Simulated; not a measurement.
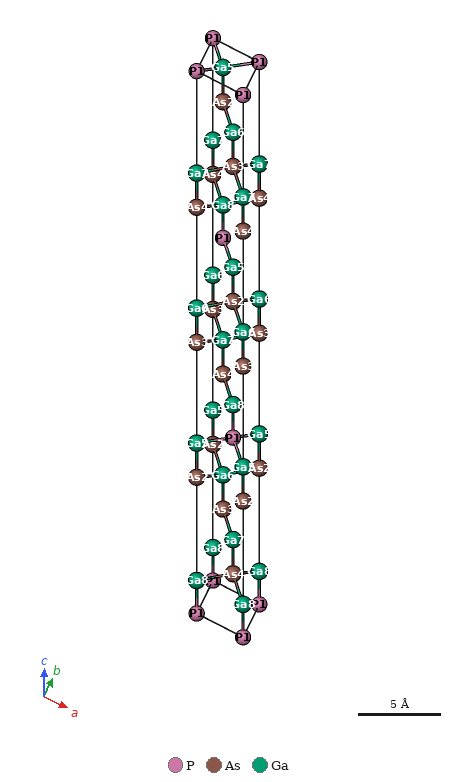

**Figure 1.** The structure as given in the input (ball-and-stick view of the cell 3 times as large as that of the calculation, set on its symmetry axes, seen at an oblique angle; atoms are numbered from 1 in the order of the input). An atom can appear more than once, as a periodic image. Near neighbours in the periodic cell (some may lie outside the picture): P has 4 Ga at 2.36 to 2.41 Å; As has 4 Ga at 2.44 to 2.45 Å; Ga has 1 As at 2.45 Å and 3 P at 2.41 Å; Ga has 4 As at 2.44 to 2.45 Å; Ga has 3 As at 2.44 Å and 1 P at 2.36 Å.

# Ga4As3P: single-point calculation

- system: Ga4As3P (8 atoms in the cell)
- method: DFT, r2SCAN, plane waves, PAW

The structure was built on a prototype by a generator; it need not be a known phase. The run did not end well. The geometry comes from this level: r2SCAN. Figures and captions count atoms from 1; the log counts them from 0 in places.

**Input**
```yaml
crystal:
  lattice:
    - [1.9849542746, 1.1460138848, 12.9553460094]
    - [-1.9849542746, 1.1460138848, 12.9553460094]
    - [0.0, -2.2920277696, 12.9553460094]
  atoms:
    - { symbol: P, position: [2.51798e-05, 2.51798e-05, 2.51798e-05] }
    - { symbol: As, position: [0.748908401, 0.748908401, 0.748908401] }
    - { symbol: As, position: [0.4999980246, 0.4999980246, 0.4999980246] }
    - { symbol: As, position: [0.2510683203, 0.2510683203, 0.2510683203] }
    - { symbol: Ga, position: [0.6857626045, 0.6857626045, 0.6857626045] }
    - { symbol: Ga, position: [0.4369668934, 0.4369668934, 0.4369668934] }
    - { symbol: Ga, position: [0.1880585484, 0.1880585484, 0.1880585484] }
    - { symbol: Ga, position: [0.9392120279, 0.9392120279, 0.9392120279] }
kpoints:
  mp_grid: { grid: [6, 6, 6] }
hamiltonian:
  xc: r2scan
scf:
  occupations: { method: fixed }
dielectric: {}
```

Run as:
```bash
dft run input.yaml --threads 4 --pin off --max-ram 6451MiB --backend cpu --events-out ev --progress --plain --runs-dir out
```

**Log**
```
Engine: dft, aarch64-unknown-linux-gnu
Pseudopotentials: kind: paw
Pseudopotential: P, paw, valence charge 5, recommended cutoff 500 eV (meta_gga), P.paw
Pseudopotential: As, paw, valence charge 15, recommended cutoff 500 eV (meta_gga), As.paw
Pseudopotential: Ga, paw, valence charge 13, recommended cutoff 500 eV (meta_gga), Ga.paw
Functional definition: r2SCAN
  parameter k0 = 0.174
  parameter k1 = 0.065
  parameter a1 = 4.9479
  exchange = r2scan_x(k0 = k0, k1 = k1, a1 = a1)
  correlation = r2scan_c
Crystal: 8 atoms, lattice volume = 176.824 Å³
Basis set: ecut = 500 eV, 4511 PW (Γ), exchange–correlation on 384×384×384 points (64 copies of the dense FFT grid, shifted against one another)
Bands: 62, of which v1, the nominal top of the filled ones, is band 51 counted from 1 (50 counted from 0)
Symmetry: 6 space group operations
k-points: 68 of 216 (irreducible under 2 space group operations, time reversal used)
Non-local potential: P, projectors of the file, l = 0: 2, l = 1: 2, l = 2: 2
Non-local potential: As, projectors of the file, l = 0: 2, l = 1: 2, l = 2: 3, l = 3: 1
Non-local potential: Ga, projectors of the file, l = 0: 2, l = 1: 2, l = 2: 3, l = 3: 1
PAW form: soft (Blöchl's): semilocal exchange-correlation on the pseudo side does not see the compensation charge
PAW frozen core: P, regenerated for the run's functional (the file was generated under x = pbe(κ = 0.804, μ = 0.2195149727645171), c = pbe(β = 0.06672455060314922))
PAW frozen core: As, regenerated for the run's functional (the file was generated under x = pbe(κ = 0.804, μ = 0.2195149727645171), c = pbe(β = 0.06672455060314922))
PAW frozen core: Ga, regenerated for the run's functional (the file was generated under x = pbe(κ = 0.804, μ = 0.2195149727645171), c = pbe(β = 0.06672455060314922))
PAW one-centre angular grid: P, 302 points (default); XC on 160 Gauss nodes
PAW one-centre angular grid: As, 590 points (default); XC on 160 Gauss nodes
PAW one-centre angular grid: Ga, 590 points (default); XC on 160 Gauss nodes
Initial density: superposition of atomic densities (neutral atoms: chi_scale 0, normalization atom), corrected by the library's trained network
Initial wavefunctions: pseudopotential atomic-orbital guess
Functional: x = r2scan, c = r2scan; τ floored in thin density (d = 2e-4 eV/Å³)
SCF iter   1: F=—  HF=-30517.630607 eV  |F-HF|=—  |Δ(HF+E_count)|=         —  Δρ=8.32e-3  dr2=6.36e-2  dr2_τ=1.99e-2  ethr=1.77e-3  ⟨swp⟩=5.1  Hψ=13531  notcnv=0  defer=569
preconditioner: auto → Resta (q_TF=auto, 2.489 Å⁻¹)  ε∞=3.4  [insulator: Δε(μ)=1.181 eV  Ē_g=15.263 eV  n_scr=52 (ndim 8)  ℏωp=23.7 eV  f_vac=0.067  ε∞_Penn≈3.4]
SCF iter   2: F=—  HF=-30517.664364 eV  |F-HF|=—  |Δ(HF+E_count)|=   3.38e-2  Δρ=2.05e-3  dr2=5.26e-3  dr2_τ=2.49e-4  ethr=6.23e-5  ⟨swp⟩=3.0  Hψ=8641  notcnv=0  defer=612
SCF iter   3: F=—  HF=-30517.663207 eV  |F-HF|=—  |Δ(HF+E_count)|=   1.16e-3  Δρ=1.84e-3  dr2=2.70e-3  dr2_τ=2.39e-5  ethr=5.16e-6  ⟨swp⟩=2.0  Hψ=6488  notcnv=0  defer=612
SCF iter   4: F=—  HF=-30517.663636 eV  |F-HF|=—  |Δ(HF+E_count)|=   4.29e-4  Δρ=2.95e-4  dr2=1.91e-4  dr2_τ=2.95e-6  ethr=2.65e-6  ⟨swp⟩=3.0  Hψ=7506  notcnv=0  defer=612
SCF iter   5: F=—  HF=-30517.663601 eV  |F-HF|=—  |Δ(HF+E_count)|=   3.52e-5  Δρ=9.62e-5  dr2=1.75e-5  dr2_τ=4.70e-7  ethr=1.87e-7  ⟨swp⟩=2.1  Hψ=7383  notcnv=0  defer=609
SCF iter   6: F=—  HF=-30517.663612 eV  |F-HF|=—  |Δ(HF+E_count)|=   1.06e-5  Δρ=3.76e-5  dr2=4.05e-6  dr2_τ=7.38e-8  ethr=1.71e-8  ⟨swp⟩=3.2  Hψ=7510  notcnv=0  defer=575
SCF iter   7: F=—  HF=-30517.663550 eV  |F-HF|=—  |Δ(HF+E_count)|=   6.11e-5  Δρ=9.09e-6  dr2=4.97e-7  dr2_τ=2.77e-9  ethr=3.97e-9  ⟨swp⟩=2.0  Hψ=5103  notcnv=0  defer=572
SCF iter   8: F=—  HF=-30517.663550 eV  |F-HF|=—  |Δ(HF+E_count)|=   2.50e-8  Δρ=4.20e-6  dr2=4.38e-8  dr2_τ=9.73e-10  ethr=4.87e-10  ⟨swp⟩=2.0  Hψ=7305  notcnv=0  defer=572
SCF iter   9: F=—  HF=-30517.663550 eV  |F-HF|=—  |Δ(HF+E_count)|=   6.21e-9  Δρ=1.59e-6  dr2=4.67e-9  dr2_τ=1.06e-10  ethr=4.29e-11  ⟨swp⟩=2.1  Hψ=7321  notcnv=0  defer=572
SCF iter  10: F=—  HF=-30517.663550 eV  |F-HF|=—  |Δ(HF+E_count)|=  9.82e-10  Δρ=7.10e-7  dr2=1.02e-9  dr2_τ=1.40e-11  ethr=4.58e-12  ⟨swp⟩=2.0  Hψ=6351  notcnv=0  defer=572
SCF iter  11: F=—  HF=-30517.663550 eV  |F-HF|=—  |Δ(HF+E_count)|=  7.28e-12  Δρ=3.33e-7  dr2=1.73e-10  dr2_τ=2.55e-12  ethr=1.00e-12  ⟨swp⟩=2.0  Hψ=7302  notcnv=0  defer=572
SCF iter  12: F=-30517.663550 eV  HF=-30517.663550 eV  |F-HF|=3.64e-12  |Δ(HF+E_count)|=  1.09e-11  Δρ=9.52e-8  dr2=2.39e-11  dr2_τ=3.68e-13  ethr=1.00e-12  ⟨swp⟩=11.2  Hψ=19621  notcnv=0
SCF 1 converged in 12 iterations: F = -30517.663550 eV  dr2 = 2.39e-11
  greatest PAW one-centre occupation: 0.999 electrons in one spin orbital (limit 2), on the As atom at site 2 (counted from 0), in its partial waves of l = 2
```

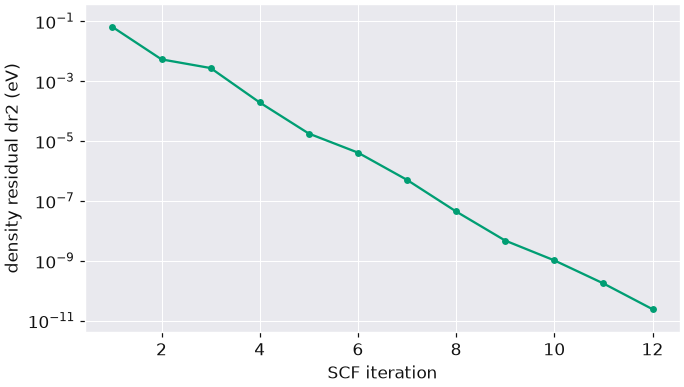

**Figure 2.** Convergence of the self-consistent field: density residual dr2 against the SCF iteration. The run ended after 12 iterations.

```
NSCF: frozen V_eff on 2 k-points
NSCF: frozen V_eff on 2 k-points
NSCF: frozen V_eff on 1 k-points
DFPT response loops at Γ: preconditioner auto → Resta (q_TF=auto, 2.489 Å⁻¹)  ε∞=7.1 (no band partly filled); β = 1.00, the filter's whole step (`scf.mixing.beta` (0.50) is not read by the response loops at its default; to damp them type it under 1.00, their step now; it binds the ground state too); Broyden in place of MSR1
WARN: field response: the 6×6×6 k-mesh looks too coarse for the field response at k = (0.0000, 0.0000, 0.0000), direct gap 1.203 eV: take ε∞, Z* and everything formed from them as unconverged in the mesh. The response there varies over an interband length of 2.74 Å as this mesh's differences read it, which a coarse mesh reads short; the mesh's real-space period, 23.8 Å, is under 14 times that, 38.3 Å: for the points inside a basis there was no room: the run's memory limit does not hold the making of the basis; else type a denser kpoints.mp_grid, and compare
```

**Outcome**

```json
{"quantity": "outcome", "value": "stopped at the time limit"}
{"quantity": "space group (tolerance 0.01 Å)", "value": "R3m (160)"}
{"quantity": "hardware", "value": "4 threads of Arm Neoverse V1, 24 GiB of memory available, shared host"}
{"quantity": "wall time", "value": "4.6 min (CPU time 16 min)"}
{"quantity": "peak memory", "value": "5.9 GiB"}
```

The run was cut off by its time limit, so the output is incomplete. Notes on the run: the k-point mesh is coarse for the field response.
